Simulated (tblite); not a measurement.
# Geometry relaxation of C$_{3}$H$_{11}$F$_{2}$NSi$_{2}$

System: C$_{3}$H$_{11}$F$_{2}$NSi$_{2}$, SMILES CN([SiH3])CC[SiH](F)F.
Method: GFN2-xTB geometry optimisation, gas phase (tblite 0.8.0).

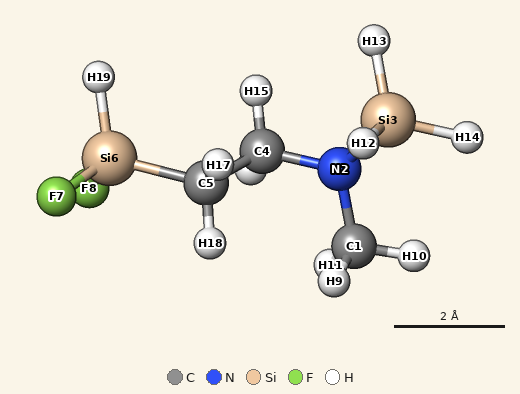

The input geometry (ball-and-stick view, seen at a tilt; atoms are numbered from 1 in the order of the input). Bond lengths as drawn: C–C 1.52 Å, C–H 1.09 to 1.11 Å, C–N 1.46 to 1.48 Å, C–Si 1.86 Å, F–Si 1.60 to 1.61 Å, H–Si 1.48 to 1.49 Å and N–Si 1.71 Å.

Results in brief:

- outcome: converged
- total energy: −762.8515 eV
- hardware: 1 CPU thread, shared host
- wall time: 0.79 s
- peak memory: 0.18 GiB

The input:
```
{"job": {"kind": "relax", "xc": "GFN2-xTB", "basis": "xTB"}, "charge": 0, "multiplicity": 1}
C     -1.556200    -1.101600    -0.938200
N     -1.226400    -0.373600     0.284400
Si    -2.182100     0.927900     0.856700
C      0.227400    -0.458700     0.555000
C      1.097000     0.349000    -0.394100
Si     2.919800     0.278600    -0.023700
F      3.709300     1.153900    -1.118400
F      3.412500    -1.241800    -0.116600
H     -1.326900    -0.511100    -1.829300
H     -2.637500    -1.346900    -0.962300
H     -1.036800    -2.057200    -1.009300
H     -1.906000     2.092500    -0.013400
H     -1.804000     1.223900     2.261500
H     -3.610200     0.533600     0.753600
H      0.420000    -0.142400     1.601000
H      0.530900    -1.521000     0.552300
H      0.792000     1.405900    -0.381400
H      0.954900    -0.010400    -1.428100
H      3.212400     0.808700     1.343000
```

The first line tells a small driver script what to run in tblite; the rest is the geometry in Å.

Launched with:
```bash
OMP_NUM_THREADS=1 python <driver script> task.json out
```

What the program printed:
```
step      E/eV     max force
  0    -762.60860    1.752
  1    -762.69714    0.537
  2    -762.72927    0.441
  3    -762.76352    0.585
  4    -762.78952    0.596
  5    -762.80572    0.314
  6    -762.81326    0.190
  7    -762.82061    0.245
  8    -762.82604    0.206
  9    -762.83058    0.175
 10    -762.83379    0.104
 11    -762.83611    0.133
 12    -762.83791    0.113
 13    -762.83939    0.077
 14    -762.84057    0.082
 15    -762.84163    0.100
 16    -762.84247    0.089
 17    -762.84308    0.056
 18    -762.84357    0.064
 19    -762.84405    0.062
 20    -762.84452    0.054
 21    -762.84490    0.044
 22    -762.84520    0.039
 23    -762.84549    0.042
 24    -762.84579    0.046
 25    -762.84604    0.031
 26    -762.84625    0.031
 27    -762.84645    0.033
 28    -762.84672    0.046
 29    -762.84705    0.049
 30    -762.84737    0.041
 31    -762.84764    0.041
 32    -762.84789    0.040
 33    -762.84815    0.039
 34    -762.84841    0.038
 35    -762.84865    0.036
 36    -762.84886    0.036
 37    -762.84902    0.029
 38    -762.84915    0.022
 39    -762.84924    0.023
 40    -762.84934    0.027
 41    -762.84947    0.034
 42    -762.84966    0.039
 43    -762.84990    0.044
 44    -762.85016    0.043
 45    -762.85041    0.042
 46    -762.85063    0.030
 47    -762.85078    0.024
 48    -762.85088    0.021
 49    -762.85096    0.021
 50    -762.85104    0.021
 51    -762.85112    0.019
 52    -762.85118    0.016
 53    -762.85123    0.016
 54    -762.85126    0.016
 55    -762.85129    0.013
 56    -762.85133    0.016
 57    -762.85137    0.019
 58    -762.85140    0.017
 59    -762.85144    0.020
 60    -762.85148    0.018
 61    -762.85152    0.012
 62    -762.85154    0.010
```

Trajectory as extended XYZ (Å, eV, eV/Å), 12 of the 63 frames kept, from step=0 to step=62:
```
19
Properties=species:S:1:pos:R:3:forces:R:3 step=0 energy=-762.60860
C    -1.5562   -1.1016   -0.9382   -0.8340   0.1760   0.2280
N    -1.2264   -0.3736    0.2844    1.3660  -1.0600  -0.2850
Si   -2.1821    0.9279    0.8567   -0.1810   0.2210   0.0530
C     0.2274   -0.4587    0.5550   -0.7850  -0.1860   0.8450
C     1.0970    0.3490   -0.3941   -0.2140   0.2460  -0.6880
Si    2.9198    0.2786   -0.0237    0.2640   0.4860   1.0750
F     3.7093    1.1539   -1.1184    0.0000  -0.3670   0.2200
F     3.4125   -1.2418   -0.1166    0.1950   0.1870  -0.1090
H    -1.3269   -0.5111   -1.8293   -0.0130  -0.0410  -0.0610
H    -2.6375   -1.3469   -0.9623    0.4850   0.3400   0.1090
H    -1.0368   -2.0572   -1.0093    0.2130   0.0940   0.2060
H    -1.9060    2.0925   -0.0134   -0.2040   0.1370   0.1750
H    -1.8040    1.2239    2.2615   -0.0220  -0.1360  -0.4030
H    -3.6102    0.5336    0.7536    0.4140   0.0570  -0.0080
H     0.4200   -0.1424    1.6010   -0.3060   0.1680  -0.4710
H     0.5309   -1.5210    0.5523   -0.1740   0.2140  -0.3130
H     0.7920    1.4059   -0.3814   -0.1530  -0.3020  -0.0060
H     0.9549   -0.0104   -1.4281   -0.1750   0.1150   0.2610
H     3.2124    0.8087    1.3430    0.1240  -0.3490  -0.8260
19
Properties=species:S:1:pos:R:3:forces:R:3 step=6 energy=-762.81326
C    -1.5631   -1.0966   -0.9296   -0.0680  -0.0520  -0.0310
N    -1.2021   -0.4230    0.2930    0.0370   0.0750  -0.0730
Si   -2.1492    0.9096    0.8248   -0.0920   0.1630   0.0300
C     0.2117   -0.4689    0.5643   -0.0970  -0.0490   0.0640
C     1.0743    0.3505   -0.4022   -0.0770   0.0730  -0.0760
Si    2.8945    0.2944    0.0228    0.0990   0.0470   0.0920
F     3.7256    1.0960   -1.0823    0.0970   0.0090  -0.0580
F     3.4504   -1.1954   -0.1292    0.0760  -0.0720  -0.0110
H    -1.3352   -0.5177   -1.8318    0.0290   0.0320   0.0120
H    -2.6317   -1.2987   -0.9298   -0.0210  -0.0210   0.0220
H    -1.0196   -2.0400   -0.9846   -0.0440  -0.1100  -0.0460
H    -1.9436    2.1192    0.0162   -0.0300   0.1260  -0.0330
H    -1.7941    1.1987    2.2082    0.1510  -0.0490   0.0650
H    -3.5537    0.5288    0.7445   -0.0460  -0.1180  -0.0860
H     0.3670   -0.1009    1.5811    0.0000  -0.0660  -0.0060
H     0.5246   -1.5187    0.5141    0.0790   0.0020   0.0910
H     0.7418    1.3881   -0.3858   -0.1530   0.0500   0.0070
H     0.9209   -0.0090   -1.4218   -0.0370  -0.0370  -0.0200
H     3.2716    0.7927    1.3207    0.0980  -0.0030   0.0560
19
Properties=species:S:1:pos:R:3:forces:R:3 step=11 energy=-762.83611
C    -1.5703   -1.1021   -0.9319   -0.0140   0.0280   0.0110
N    -1.2058   -0.4117    0.2825    0.0110   0.0080   0.0080
Si   -2.1526    0.9274    0.8196    0.0220  -0.0150  -0.0270
C     0.2038   -0.4700    0.5652    0.0650   0.0530  -0.0020
C     1.0665    0.3601   -0.4031    0.0000  -0.0160   0.0520
Si    2.9011    0.3027    0.0341   -0.0790   0.0010  -0.1070
F     3.7494    1.0799   -1.0793    0.0240   0.0280  -0.0080
F     3.4707   -1.1857   -0.1311   -0.0380   0.0210   0.0280
H    -1.3343   -0.5196   -1.8297   -0.0290  -0.0440  -0.0410
H    -2.6401   -1.2950   -0.9206   -0.0270  -0.0160  -0.0420
H    -1.0355   -2.0537   -0.9889   -0.0620   0.0130   0.0150
H    -1.9633    2.1567    0.0191   -0.0480  -0.0270   0.0650
H    -1.7534    1.1798    2.2051    0.0440  -0.0180  -0.0580
H    -3.5477    0.4996    0.7198    0.0350  -0.0110  -0.0310
H     0.3541   -0.1056    1.5823    0.0080   0.0090   0.0420
H     0.5357   -1.5155    0.5276   -0.0520   0.0110   0.0070
H     0.6949    1.3886   -0.3873    0.0480  -0.0500  -0.0030
H     0.9063   -0.0139   -1.4202    0.0660   0.0280   0.0710
H     3.3106    0.7873    1.3293    0.0260  -0.0020   0.0190
19
Properties=species:S:1:pos:R:3:forces:R:3 step=17 energy=-762.84308
C    -1.5785   -1.1012   -0.9336    0.0070  -0.0170  -0.0080
N    -1.2037   -0.4053    0.2752   -0.0080  -0.0120  -0.0140
Si   -2.1509    0.9277    0.8143   -0.0010  -0.0200   0.0060
C     0.2041   -0.4665    0.5726    0.0060   0.0040  -0.0440
C     1.0679    0.3626   -0.3923    0.0560   0.0030   0.0010
Si    2.9038    0.3130    0.0275    0.0280  -0.0020   0.0330
F     3.7628    1.0852   -1.0831   -0.0320  -0.0040   0.0140
F     3.4631   -1.1805   -0.1249   -0.0260   0.0050  -0.0100
H    -1.3433   -0.5335   -1.8417    0.0040  -0.0230   0.0010
H    -2.6501   -1.2918   -0.9261    0.0010   0.0390   0.0220
H    -1.0580   -2.0599   -0.9834    0.0010  -0.0100   0.0110
H    -1.9864    2.1690    0.0374   -0.0160   0.0370  -0.0070
H    -1.7222    1.1681    2.1895    0.0100   0.0040   0.0230
H    -3.5370    0.4841    0.7006   -0.0260  -0.0070   0.0060
H     0.3516   -0.1037    1.5931   -0.0330  -0.0110  -0.0390
H     0.5270   -1.5141    0.5356    0.0000   0.0040   0.0060
H     0.6921    1.3879   -0.3855    0.0270  -0.0040   0.0140
H     0.9198   -0.0146   -1.4082   -0.0020  -0.0060   0.0070
H     3.3282    0.7827    1.3256    0.0040   0.0180  -0.0190
19
Properties=species:S:1:pos:R:3:forces:R:3 step=23 energy=-762.84549
C    -1.5815   -1.1053   -0.9360   -0.0050   0.0020  -0.0080
N    -1.2017   -0.4014    0.2652   -0.0100   0.0200  -0.0160
Si   -2.1519    0.9262    0.8131   -0.0060  -0.0010   0.0060
C     0.2047   -0.4657    0.5661   -0.0280  -0.0110   0.0250
C     1.0771    0.3622   -0.3887    0.0010   0.0040  -0.0070
Si    2.9099    0.3146    0.0329    0.0260  -0.0040   0.0330
F     3.7585    1.0898   -1.0830   -0.0070  -0.0090   0.0070
F     3.4526   -1.1835   -0.1263    0.0170  -0.0050   0.0010
H    -1.3428   -0.5491   -1.8500    0.0180  -0.0150  -0.0050
H    -2.6558   -1.2777   -0.9218    0.0000  -0.0100  -0.0090
H    -1.0691   -2.0693   -0.9765   -0.0290  -0.0020   0.0110
H    -2.0038    2.1794    0.0477   -0.0050  -0.0030  -0.0010
H    -1.7088    1.1637    2.1865   -0.0170  -0.0070  -0.0070
H    -3.5383    0.4768    0.6979    0.0130   0.0020   0.0240
H     0.3398   -0.1036    1.5865    0.0190   0.0120   0.0290
H     0.5245   -1.5140    0.5363    0.0080  -0.0060  -0.0210
H     0.7062    1.3883   -0.3793   -0.0070   0.0240  -0.0040
H     0.9299   -0.0148   -1.4037    0.0070   0.0090  -0.0370
H     3.3408    0.7927    1.3257    0.0070   0.0000  -0.0190
19
Properties=species:S:1:pos:R:3:forces:R:3 step=28 energy=-762.84672
C    -1.5850   -1.1068   -0.9388    0.0010  -0.0040   0.0130
N    -1.2020   -0.3943    0.2562    0.0090  -0.0090   0.0160
Si   -2.1542    0.9270    0.8130   -0.0010   0.0120  -0.0050
C     0.2028   -0.4641    0.5643    0.0190   0.0140  -0.0260
C     1.0819    0.3636   -0.3882   -0.0200   0.0080   0.0070
Si    2.9143    0.3114    0.0406   -0.0280  -0.0010  -0.0370
F     3.7539    1.0885   -1.0800    0.0230   0.0020  -0.0150
F     3.4546   -1.1868   -0.1261    0.0190   0.0000   0.0180
H    -1.3350   -0.5644   -1.8579   -0.0010  -0.0080  -0.0040
H    -2.6603   -1.2719   -0.9242   -0.0080   0.0210  -0.0240
H    -1.0854   -2.0772   -0.9673    0.0060  -0.0180   0.0150
H    -2.0159    2.1845    0.0526   -0.0020  -0.0080   0.0000
H    -1.7084    1.1592    2.1854   -0.0070   0.0010   0.0100
H    -3.5383    0.4726    0.7071   -0.0140  -0.0050   0.0140
H     0.3379   -0.1026    1.5871    0.0000  -0.0170  -0.0380
H     0.5235   -1.5128    0.5297   -0.0190   0.0130   0.0010
H     0.7137    1.3917   -0.3777    0.0040  -0.0050  -0.0020
H     0.9390   -0.0085   -1.4078    0.0070   0.0130   0.0340
H     3.3533    0.8002    1.3244    0.0110  -0.0090   0.0250
19
Properties=species:S:1:pos:R:3:forces:R:3 step=34 energy=-762.84841
C    -1.5897   -1.1121   -0.9390   -0.0050   0.0010  -0.0180
N    -1.2040   -0.3859    0.2466   -0.0040  -0.0120  -0.0070
Si   -2.1603    0.9279    0.8141   -0.0020  -0.0240   0.0080
C     0.2006   -0.4593    0.5538    0.0090   0.0000   0.0090
C     1.0868    0.3714   -0.3864    0.0270   0.0020  -0.0160
Si    2.9200    0.3109    0.0428    0.0200   0.0130   0.0060
F     3.7586    1.0842   -1.0824    0.0050  -0.0110  -0.0020
F     3.4669   -1.1866   -0.1149   -0.0110   0.0180   0.0060
H    -1.3205   -0.5931   -1.8662    0.0320   0.0040   0.0010
H    -2.6687   -1.2519   -0.9401   -0.0070   0.0040   0.0160
H    -1.1095   -2.0940   -0.9446   -0.0160   0.0100   0.0140
H    -2.0340    2.1875    0.0576   -0.0010   0.0030  -0.0080
H    -1.7130    1.1539    2.1872    0.0100   0.0110   0.0090
H    -3.5432    0.4651    0.7288   -0.0130  -0.0040  -0.0070
H     0.3373   -0.1058    1.5771   -0.0100   0.0110   0.0350
H     0.5157   -1.5088    0.5166    0.0060  -0.0100  -0.0180
H     0.7234    1.4008   -0.3753   -0.0020   0.0000   0.0110
H     0.9523    0.0053   -1.4076   -0.0180  -0.0030  -0.0300
H     3.3716    0.7999    1.3244   -0.0190  -0.0140  -0.0100
19
Properties=species:S:1:pos:R:3:forces:R:3 step=39 energy=-762.84924
C    -1.5926   -1.1135   -0.9402    0.0110   0.0040   0.0090
N    -1.2036   -0.3820    0.2410    0.0000   0.0020   0.0080
Si   -2.1648    0.9244    0.8170    0.0010   0.0030   0.0020
C     0.2015   -0.4571    0.5494   -0.0080  -0.0040  -0.0020
C     1.0913    0.3748   -0.3889   -0.0120   0.0030   0.0050
Si    2.9246    0.3145    0.0421   -0.0050  -0.0080   0.0010
F     3.7654    1.0799   -1.0867    0.0030  -0.0030   0.0050
F     3.4711   -1.1835   -0.1065   -0.0050  -0.0120  -0.0070
H    -1.3036   -0.6084   -1.8693    0.0010  -0.0010   0.0010
H    -2.6737   -1.2379   -0.9460    0.0150   0.0170  -0.0050
H    -1.1268   -2.1019   -0.9295   -0.0120  -0.0100   0.0000
H    -2.0441    2.1854    0.0595   -0.0060  -0.0110   0.0030
H    -1.7129    1.1544    2.1891    0.0050   0.0010  -0.0090
H    -3.5489    0.4602    0.7382    0.0120  -0.0040  -0.0070
H     0.3336   -0.1069    1.5757    0.0140  -0.0080  -0.0130
H     0.5142   -1.5074    0.5054    0.0110   0.0040   0.0070
H     0.7294    1.4046   -0.3711   -0.0050   0.0070  -0.0030
H     0.9544    0.0135   -1.4125   -0.0070   0.0070   0.0070
H     3.3756    0.7963    1.3257   -0.0160   0.0120  -0.0010
19
Properties=species:S:1:pos:R:3:forces:R:3 step=45 energy=-762.85041
C    -1.5903   -1.1140   -0.9387   -0.0250  -0.0090   0.0050
N    -1.2005   -0.3797    0.2391    0.0200  -0.0120   0.0050
Si   -2.1679    0.9186    0.8217    0.0170   0.0060  -0.0170
C     0.2044   -0.4552    0.5437    0.0290   0.0050   0.0050
C     1.0919    0.3841   -0.3908   -0.0100  -0.0010  -0.0080
Si    2.9253    0.3127    0.0403   -0.0230   0.0000  -0.0130
F     3.7776    1.0680   -1.0863    0.0010   0.0030   0.0000
F     3.4694   -1.1870   -0.1008   -0.0170  -0.0040  -0.0010
H    -1.2724   -0.6315   -1.8707    0.0170  -0.0110   0.0190
H    -2.6736   -1.2006   -0.9591   -0.0350   0.0040  -0.0230
H    -1.1633   -2.1197   -0.9058    0.0170   0.0090  -0.0100
H    -2.0644    2.1775    0.0617    0.0040   0.0210  -0.0130
H    -1.7052    1.1569    2.1874    0.0010  -0.0050   0.0120
H    -3.5486    0.4465    0.7434   -0.0030  -0.0150   0.0100
H     0.3413   -0.1125    1.5713    0.0030   0.0080   0.0110
H     0.5212   -1.5039    0.4933   -0.0070   0.0000  -0.0050
H     0.7320    1.4150   -0.3656    0.0030  -0.0070   0.0130
H     0.9491    0.0321   -1.4165    0.0060  -0.0010  -0.0010
H     3.3643    0.8018    1.3248    0.0010   0.0090   0.0110
19
Properties=species:S:1:pos:R:3:forces:R:3 step=51 energy=-762.85112
C    -1.5915   -1.1149   -0.9359    0.0070  -0.0090  -0.0130
N    -1.1983   -0.3822    0.2425   -0.0150   0.0020  -0.0120
Si   -2.1655    0.9182    0.8210   -0.0030  -0.0010   0.0040
C     0.2082   -0.4550    0.5421   -0.0100  -0.0050  -0.0020
C     1.0901    0.3879   -0.3932    0.0140   0.0040   0.0020
Si    2.9226    0.3129    0.0380    0.0080   0.0060   0.0090
F     3.7833    1.0629   -1.0859   -0.0070  -0.0030   0.0060
F     3.4600   -1.1898   -0.0989   -0.0150   0.0090   0.0030
H    -1.2525   -0.6423   -1.8654    0.0010   0.0040   0.0090
H    -2.6768   -1.1825   -0.9712    0.0190  -0.0020   0.0010
H    -1.1775   -2.1262   -0.8975   -0.0090   0.0020   0.0060
H    -2.0703    2.1773    0.0579    0.0070  -0.0010  -0.0010
H    -1.7024    1.1573    2.1873    0.0010   0.0020  -0.0050
H    -3.5444    0.4366    0.7488    0.0110   0.0020   0.0080
H     0.3478   -0.1138    1.5700   -0.0010   0.0010   0.0040
H     0.5256   -1.5029    0.4874    0.0010  -0.0110   0.0000
H     0.7318    1.4186   -0.3594   -0.0080   0.0030  -0.0020
H     0.9454    0.0407   -1.4199   -0.0020   0.0020  -0.0030
H     3.3546    0.8063    1.3248    0.0020  -0.0060  -0.0160
19
Properties=species:S:1:pos:R:3:forces:R:3 step=56 energy=-762.85133
C    -1.5912   -1.1170   -0.9368    0.0010   0.0060   0.0070
N    -1.1983   -0.3810    0.2393    0.0070   0.0000   0.0070
Si   -2.1652    0.9179    0.8210    0.0020  -0.0020   0.0020
C     0.2082   -0.4551    0.5391    0.0020   0.0010   0.0010
C     1.0909    0.3914   -0.3932   -0.0090   0.0020   0.0000
Si    2.9225    0.3149    0.0386   -0.0030   0.0000   0.0000
F     3.7860    1.0600   -1.0860   -0.0010   0.0020  -0.0030
F     3.4527   -1.1901   -0.0951   -0.0040  -0.0060   0.0000
H    -1.2386   -0.6527   -1.8646    0.0050  -0.0050  -0.0140
H    -2.6763   -1.1709   -0.9796   -0.0080   0.0000  -0.0050
H    -1.1924   -2.1334   -0.8873    0.0090  -0.0050  -0.0040
H    -2.0755    2.1776    0.0580    0.0050  -0.0060   0.0010
H    -1.6995    1.1573    2.1861    0.0070   0.0050  -0.0010
H    -3.5417    0.4303    0.7573   -0.0050   0.0040   0.0010
H     0.3481   -0.1154    1.5678   -0.0040  -0.0070  -0.0010
H     0.5255   -1.5032    0.4821   -0.0020   0.0040   0.0000
H     0.7318    1.4218   -0.3560   -0.0080   0.0020   0.0000
H     0.9468    0.0486   -1.4216   -0.0010   0.0000   0.0010
H     3.3566    0.8083    1.3234    0.0070   0.0040   0.0060
19
Properties=species:S:1:pos:R:3:forces:R:3 step=62 energy=-762.85154
C    -1.5887   -1.1175   -0.9377   -0.0020  -0.0040  -0.0050
N    -1.1983   -0.3836    0.2406   -0.0020  -0.0050  -0.0040
Si   -2.1626    0.9172    0.8219    0.0020   0.0000  -0.0030
C     0.2081   -0.4563    0.5398   -0.0030  -0.0010   0.0020
C     1.0874    0.3939   -0.3924   -0.0060  -0.0030   0.0050
Si    2.9192    0.3173    0.0394   -0.0060   0.0010  -0.0030
F     3.7839    1.0598   -1.0861   -0.0010  -0.0030  -0.0030
F     3.4405   -1.1911   -0.0941    0.0020   0.0030   0.0010
H    -1.2324   -0.6540   -1.8653   -0.0030  -0.0030   0.0070
H    -2.6741   -1.1699   -0.9845    0.0070  -0.0020  -0.0010
H    -1.1900   -2.1345   -0.8882   -0.0040   0.0050  -0.0010
H    -2.0683    2.1744    0.0558   -0.0020   0.0020  -0.0030
H    -1.6936    1.1618    2.1848    0.0050  -0.0010   0.0020
H    -3.5400    0.4319    0.7611   -0.0050   0.0050   0.0000
H     0.3470   -0.1188    1.5691    0.0030   0.0000   0.0000
H     0.5262   -1.5041    0.4816    0.0060   0.0050  -0.0060
H     0.7229    1.4225   -0.3552    0.0060  -0.0020   0.0040
H     0.9443    0.0503   -1.4210    0.0010   0.0020   0.0070
H     3.3589    0.8098    1.3229    0.0020   0.0010   0.0020
```

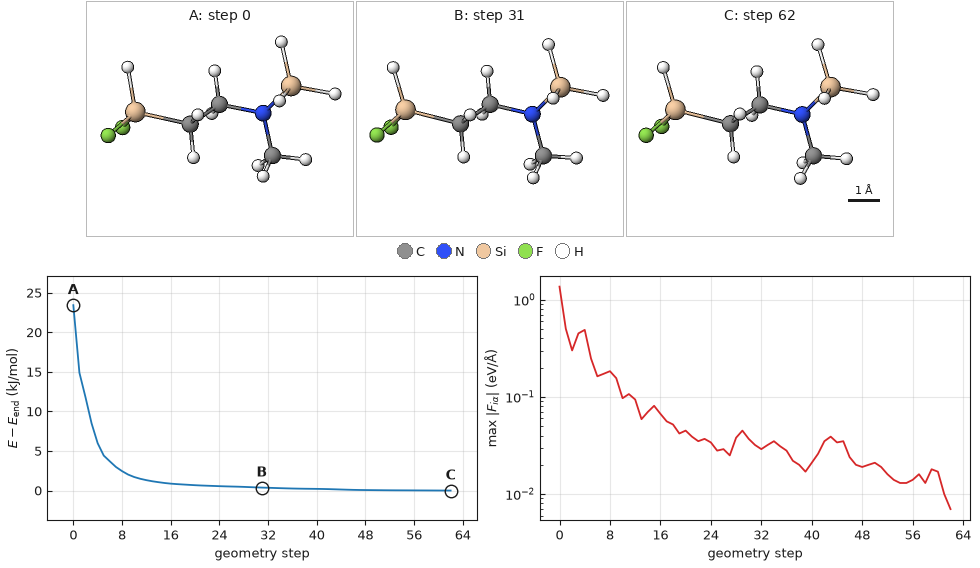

Frames of the relaxation (ball-and-stick view, seen at a tilt) above the curves, on which the letters mark them (steps are counted from 0).

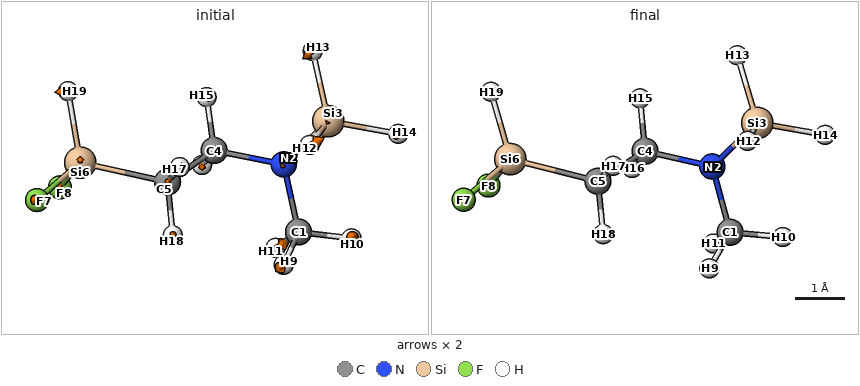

Before (left) and after (right) the relaxation, at one scale (ball-and-stick view, seen at a tilt). The orange arrows give the displacements, magnified 2 times. H11 moves most after the best rigid fit: 0.21 Å. By element the largest moves are H 0.21 Å, F 0.12 Å, Si 0.07 Å, N 0.05 Å, C 0.05 Å. Distances before and after: Si6–H19 1.495 → 1.443 Å, N2–C4 1.481 → 1.440 Å, Si3–H14 1.485 → 1.462 Å, Si3–H13 1.485 → 1.462 Å. Among the angles that change: N2–Si3–H12 107.3° → 115.7°, C5–Si6–H19 111.1° → 119.1°, F7–Si6–F8 109.0° → 101.7°. After 62 geometry steps the energy has fallen by 23.4 kJ/mol. Largest force component: 1.4 eV/Å at the start, 0.007 eV/Å at the end. (Atoms are counted from 1 in the order of the input.)

Hardware used: one thread of Arm Neoverse N1. The machine was shared with other jobs.
